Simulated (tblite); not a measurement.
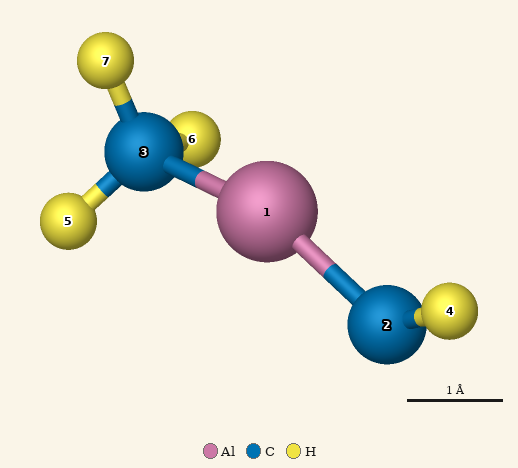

*The input geometry (ball-and-stick view, seen at a tilt; atoms are numbered from 1 in the order of the input). Sticks mark near contacts.*

**Geometry relaxation of C2H4Al (charge +1) (part 1 of 2)**

System: C2H4Al, charge +1, multiplicity 3.
Method: GFN2-xTB geometry optimisation, gas phase (tblite 0.8.0).

**Input file**
```
{"job": {"kind": "relax", "xc": "GFN2-xTB", "basis": "xTB"}, "charge": 1, "multiplicity": 3}
Al     0.688300    -0.501400     0.242300
C      0.658800     0.197300    -1.573900
C      0.601200    -1.758200     1.684400
H      0.768000     1.228900    -1.970800
H      1.239800    -2.611500     1.474900
H     -0.461200    -2.123500     1.775600
H      0.892700    -1.282100     2.620900
```

The first line tells a small driver script what to run in tblite; the rest is the geometry in Å.

Launch command:
```bash
OMP_NUM_THREADS=1 python <driver script> task.json out
```

**The program's output**
```
step      E/eV     max force
  0    -183.43161    2.152
  1    -183.51979    1.223
  2    -183.56930    0.941
  3    -183.59802    0.981
  4    -183.65542    0.741
  5    -183.67497    0.406
  6    -183.68135    0.224
  7    -183.68795    0.266
  8    -183.69397    0.340
  9    -183.70271    0.322
 10    -183.70888    0.223
 11    -183.71221    0.150
 12    -183.71426    0.136
 13    -183.71599    0.176
 14    -183.71769    0.144
 15    -183.71870    0.086
 16    -183.71923    0.068
 17    -183.71963    0.059
 18    -183.71992    0.040
 19    -183.72006    0.020
 20    -183.72009    0.013
 21    -183.72011    0.014
 22    -183.72012    0.011
 23    -183.72013    0.005
 24    -183.70454    0.885
 25    -183.71776    0.235
 26    -183.71909    0.110
 27    -183.71942    0.066
 28    -183.71956    0.046
 29    -183.71968    0.051
 30    -183.71976    0.031
 31    -183.71980    0.026
 32    -183.71983    0.016
 33    -183.71985    0.014
 34    -183.71987    0.010
```

**Trajectory as extended XYZ (Å, eV, eV/Å), 35 frames, from step=0 to step=34**
```
7
Properties=species:S:1:pos:R:3:forces:R:3 step=0 energy=-183.43161
Al    0.6883   -0.5014    0.2423   -0.1760  -0.0380  -2.1440
C     0.6588    0.1973   -1.5739    0.1820   0.6590   1.0500
C     0.6012   -1.7582    1.6844   -0.9450  -0.2170   0.5800
H     0.7680    1.2289   -1.9708   -0.0530  -0.3780  -0.0370
H     1.2398   -2.6115    1.4749    0.2510  -0.2950   0.0270
H    -0.4612   -2.1235    1.7756    0.6140   0.1950   0.0430
H     0.8927   -1.2821    2.6209    0.1280   0.0740   0.4810
7
Properties=species:S:1:pos:R:3:forces:R:3 step=1 energy=-183.51979
Al    0.6858   -0.5020    0.2117   -0.1830  -0.5460  -1.0790
C     0.6614    0.2067   -1.5589    0.1470   0.6440   0.5190
C     0.5877   -1.7613    1.6926   -0.1090   0.0500   0.1570
H     0.7672    1.2235   -1.9714   -0.0290  -0.1700  -0.1040
H     1.2434   -2.6158    1.4753    0.0250  -0.0280   0.0930
H    -0.4524   -2.1207    1.7762    0.0900   0.0100   0.1050
H     0.8945   -1.2811    2.6277    0.0600   0.0400   0.3090
7
Properties=species:S:1:pos:R:3:forces:R:3 step=2 energy=-183.56930
Al    0.6804   -0.5165    0.1753   -0.1680  -0.9260  -0.0100
C     0.6659    0.2261   -1.5413    0.0860   0.4560  -0.0200
C     0.5813   -1.7608    1.6989    0.3540   0.2130  -0.0750
H     0.7662    1.2177   -1.9742    0.0140   0.2320  -0.2590
H     1.2450   -2.6176    1.4778   -0.0930   0.1060   0.1360
H    -0.4478   -2.1197    1.7791   -0.1880  -0.0840   0.1370
H     0.8966   -1.2797    2.6377   -0.0040   0.0040   0.0920
7
Properties=species:S:1:pos:R:3:forces:R:3 step=3 energy=-183.59802
Al    0.6747   -0.5391    0.1553   -0.1400  -0.9170   0.3180
C     0.6697    0.2436   -1.5321    0.0500   0.2600  -0.1510
C     0.5825   -1.7574    1.7017    0.3180   0.1490  -0.0950
H     0.7660    1.2188   -1.9803    0.0370   0.4600  -0.3510
H     1.2447   -2.6173    1.4813   -0.1000   0.1150   0.1530
H    -0.4476   -2.1203    1.7829   -0.1400  -0.0660   0.1390
H     0.8976   -1.2790    2.6444   -0.0240  -0.0010  -0.0140
7
Properties=species:S:1:pos:R:3:forces:R:3 step=4 energy=-183.65542
Al    0.6584   -0.6113    0.1142   -0.0490  -0.4750   0.4740
C     0.6796    0.2883   -1.5126    0.0000  -0.0700  -0.1530
C     0.5878   -1.7483    1.7079    0.0720  -0.1110  -0.0110
H     0.7665    1.2344   -2.0038    0.0520   0.6160  -0.4090
H     1.2426   -2.6149    1.4932   -0.0520   0.0430   0.1830
H    -0.4469   -2.1219    1.7947    0.0290  -0.0090   0.1400
H     0.8996   -1.2770    2.6596   -0.0510   0.0050  -0.2240
7
Properties=species:S:1:pos:R:3:forces:R:3 step=5 energy=-183.67497
Al    0.6490   -0.6558    0.0975    0.0100  -0.0290   0.2420
C     0.6849    0.3113   -1.5033    0.0000  -0.0290  -0.1180
C     0.5904   -1.7462    1.7118   -0.0670  -0.2270   0.0460
H     0.7675    1.2521   -2.0229    0.0250   0.3270  -0.2400
H     1.2410   -2.6135    1.5027    0.0150  -0.0660   0.1860
H    -0.4452   -2.1227    1.8034    0.0590  -0.0100   0.1450
H     0.9000   -1.2758    2.6639   -0.0420   0.0340  -0.2600
7
Properties=species:S:1:pos:R:3:forces:R:3 step=6 energy=-183.68135
Al    0.6473   -0.6651    0.0981    0.0230   0.1270   0.0550
C     0.6861    0.3158   -1.5035    0.0100   0.0600  -0.0880
C     0.5902   -1.7496    1.7133   -0.0810  -0.2000   0.0210
H     0.7681    1.2607   -2.0306    0.0070   0.1230  -0.1190
H     1.2409   -2.6144    1.5079    0.0510  -0.1320   0.1740
H    -0.4442   -2.1231    1.8077    0.0090  -0.0410   0.1480
H     0.8993   -1.2749    2.6603   -0.0200   0.0630  -0.1920
7
Properties=species:S:1:pos:R:3:forces:R:3 step=7 energy=-183.68795
Al    0.6473   -0.6664    0.1028    0.0230   0.2190  -0.1490
C     0.6868    0.3189   -1.5074    0.0220   0.1450  -0.0210
C     0.5885   -1.7573    1.7142   -0.0520  -0.1130  -0.0450
H     0.7688    1.2700   -2.0387   -0.0090  -0.0700  -0.0020
H     1.2421   -2.6184    1.5159    0.0730  -0.1890   0.1530
H    -0.4439   -2.1248    1.8145   -0.0700  -0.0900   0.1450
H     0.8981   -1.2727    2.6518    0.0120   0.0980  -0.0810
7
Properties=species:S:1:pos:R:3:forces:R:3 step=8 energy=-183.69397
Al    0.6475   -0.6646    0.1048    0.0170   0.2280  -0.2510
C     0.6879    0.3248   -1.5114    0.0280   0.1760   0.0470
C     0.5863   -1.7666    1.7140   -0.0110  -0.0250  -0.1030
H     0.7693    1.2784   -2.0469   -0.0170  -0.1750   0.0650
H     1.2444   -2.6257    1.5266    0.0590  -0.1970   0.1300
H    -0.4451   -2.1281    1.8238   -0.1070  -0.1200   0.1280
H     0.8973   -1.2687    2.6423    0.0300   0.1140  -0.0170
7
Properties=species:S:1:pos:R:3:forces:R:3 step=9 energy=-183.70271
Al    0.6473   -0.6622    0.1018    0.0080   0.1720  -0.2720
C     0.6908    0.3396   -1.5157    0.0280   0.1560   0.1320
C     0.5829   -1.7817    1.7117    0.0350   0.0810  -0.1450
H     0.7699    1.2907   -2.0611   -0.0210  -0.2400   0.1170
H     1.2489   -2.6411    1.5475   -0.0040  -0.1460   0.0920
H    -0.4486   -2.1360    1.8422   -0.0820  -0.1310   0.0770
H     0.8965   -1.2598    2.6267    0.0360   0.1070   0.0000
7
Properties=species:S:1:pos:R:3:forces:R:3 step=10 energy=-183.70888
Al    0.6464   -0.6612    0.0936    0.0000   0.0730  -0.1630
C     0.6940    0.3558   -1.5158    0.0200   0.0830   0.1670
C     0.5806   -1.7925    1.7079    0.0420   0.1120  -0.1270
H     0.7702    1.2984   -2.0725   -0.0170  -0.1960   0.1050
H     1.2521   -2.6557    1.5670   -0.0780  -0.0510   0.0540
H    -0.4520   -2.1447    1.8591    0.0080  -0.0980   0.0150
H     0.8964   -1.2507    2.6139    0.0240   0.0790  -0.0510
7
Properties=species:S:1:pos:R:3:forces:R:3 step=11 energy=-183.71221
Al    0.6456   -0.6613    0.0857   -0.0030  -0.0190  -0.0110
C     0.6961    0.3658   -1.5120    0.0100   0.0130   0.1490
C     0.5800   -1.7954    1.7041    0.0200   0.0790  -0.0860
H     0.7700    1.2990   -2.0766   -0.0080  -0.0960   0.0500
H     1.2519   -2.6634    1.5773   -0.1090   0.0160   0.0270
H    -0.4529   -2.1504    1.8675    0.0790  -0.0530  -0.0270
H     0.8969   -1.2450    2.6072    0.0120   0.0590  -0.1010
7
Properties=species:S:1:pos:R:3:forces:R:3 step=12 energy=-183.71426
Al    0.6449   -0.6626    0.0806   -0.0030  -0.0720   0.1040
C     0.6974    0.3710   -1.5063    0.0040  -0.0260   0.1050
C     0.5802   -1.7942    1.7006   -0.0040   0.0300  -0.0440
H     0.7697    1.2965   -2.0769   -0.0010  -0.0090  -0.0030
H     1.2494   -2.6661    1.5819   -0.0980   0.0410   0.0070
H    -0.4515   -2.1539    1.8701    0.0970  -0.0180  -0.0450
H     0.8975   -1.2413    2.6030    0.0060   0.0550  -0.1240
7
Properties=species:S:1:pos:R:3:forces:R:3 step=13 energy=-183.71599
Al    0.6443   -0.6650    0.0781   -0.0020  -0.0860   0.1540
C     0.6985    0.3748   -1.4994    0.0010  -0.0370   0.0590
C     0.5803   -1.7924    1.6969   -0.0170  -0.0180   0.0020
H     0.7694    1.2938   -2.0769    0.0020   0.0380  -0.0320
H     1.2455   -2.6675    1.5856   -0.0600   0.0380  -0.0120
H    -0.4486   -2.1572    1.8713    0.0720   0.0060  -0.0500
H     0.8982   -1.2371    2.5976    0.0040   0.0590  -0.1210
7
Properties=species:S:1:pos:R:3:forces:R:3 step=14 energy=-183.71769
Al    0.6437   -0.6681    0.0784   -0.0010  -0.0630   0.1290
C     0.6999    0.3790   -1.4913    0.0000  -0.0250   0.0200
C     0.5800   -1.7918    1.6927   -0.0200  -0.0570   0.0490
H     0.7691    1.2918   -2.0780    0.0030   0.0420  -0.0340
H     1.2406   -2.6696    1.5906   -0.0020   0.0150  -0.0330
H    -0.4447   -2.1612    1.8726    0.0120   0.0210  -0.0450
H     0.8990   -1.2307    2.5882    0.0080   0.0650  -0.0860
7
Properties=species:S:1:pos:R:3:forces:R:3 step=15 energy=-183.71870
Al    0.6436   -0.6698    0.0811   -0.0010  -0.0270   0.0540
C     0.7008    0.3817   -1.4861    0.0010  -0.0040   0.0100
C     0.5793   -1.7934    1.6904   -0.0120  -0.0590   0.0610
H     0.7690    1.2915   -2.0797    0.0010   0.0110  -0.0110
H     1.2376   -2.6718    1.5944    0.0380  -0.0090  -0.0420
H    -0.4424   -2.1641    1.8738   -0.0410   0.0210  -0.0330
H     0.8997   -1.2247    2.5792    0.0140   0.0660  -0.0390
7
Properties=species:S:1:pos:R:3:forces:R:3 step=16 energy=-183.71923
Al    0.6437   -0.6703    0.0840   -0.0020  -0.0050  -0.0060
C     0.7013    0.3829   -1.4837    0.0030   0.0090   0.0160
C     0.5787   -1.7958    1.6902   -0.0030  -0.0390   0.0440
H     0.7689    1.2918   -2.0809   -0.0010  -0.0170   0.0110
H     1.2370   -2.6735    1.5961    0.0510  -0.0200  -0.0390
H    -0.4423   -2.1655    1.8742   -0.0630   0.0150  -0.0200
H     0.9002   -1.2202    2.5733    0.0160   0.0570  -0.0060
7
Properties=species:S:1:pos:R:3:forces:R:3 step=17 energy=-183.71963
Al    0.6437   -0.6708    0.0860   -0.0030   0.0040  -0.0390
C     0.7016    0.3837   -1.4819    0.0030   0.0140   0.0220
C     0.5783   -1.7983    1.6911    0.0020  -0.0150   0.0150
H     0.7689    1.2917   -2.0815   -0.0020  -0.0330   0.0240
H     1.2377   -2.6750    1.5962    0.0460  -0.0190  -0.0270
H    -0.4434   -2.1659    1.8739   -0.0580   0.0100  -0.0070
H     0.9009   -1.2161    2.5693    0.0120   0.0380   0.0120
7
Properties=species:S:1:pos:R:3:forces:R:3 step=18 energy=-183.71992
Al    0.6436   -0.6719    0.0869   -0.0030   0.0050  -0.0400
C     0.7019    0.3843   -1.4798    0.0030   0.0100   0.0210
C     0.5780   -1.8000    1.6922    0.0030   0.0030  -0.0110
H     0.7688    1.2909   -2.0813   -0.0020  -0.0300   0.0230
H     1.2389   -2.6759    1.5952    0.0290  -0.0080  -0.0100
H    -0.4453   -2.1657    1.8730   -0.0340   0.0080   0.0040
H     0.9016   -1.2124    2.5669    0.0040   0.0130   0.0130
7
Properties=species:S:1:pos:R:3:forces:R:3 step=19 energy=-183.72006
Al    0.6433   -0.6731    0.0863   -0.0030   0.0000  -0.0180
C     0.7021    0.3848   -1.4780    0.0020   0.0030   0.0130
C     0.5780   -1.8004    1.6928    0.0010   0.0040  -0.0180
H     0.7688    1.2898   -2.0807   -0.0010  -0.0150   0.0130
H     1.2399   -2.6760    1.5940    0.0140   0.0030   0.0010
H    -0.4466   -2.1652    1.8722   -0.0100   0.0100   0.0080
H     0.9021   -1.2105    2.5665   -0.0030  -0.0050   0.0010
7
Properties=species:S:1:pos:R:3:forces:R:3 step=20 energy=-183.72009
Al    0.6431   -0.6738    0.0856   -0.0020  -0.0030  -0.0020
C     0.7022    0.3851   -1.4771    0.0010  -0.0020   0.0060
C     0.5780   -1.8002    1.6926   -0.0010   0.0000  -0.0130
H     0.7687    1.2892   -2.0802    0.0000  -0.0030   0.0050
H     1.2403   -2.6758    1.5936    0.0080   0.0070   0.0040
H    -0.4470   -2.1648    1.8720    0.0000   0.0110   0.0070
H     0.9022   -1.2103    2.5667   -0.0060  -0.0090  -0.0070
```

Timing: the GFN2-xTB geometry optimisation behind this (7 atoms in its input) took 0.05 s (wall time) on one thread of Arm Neoverse V2. The host was shared with other jobs.
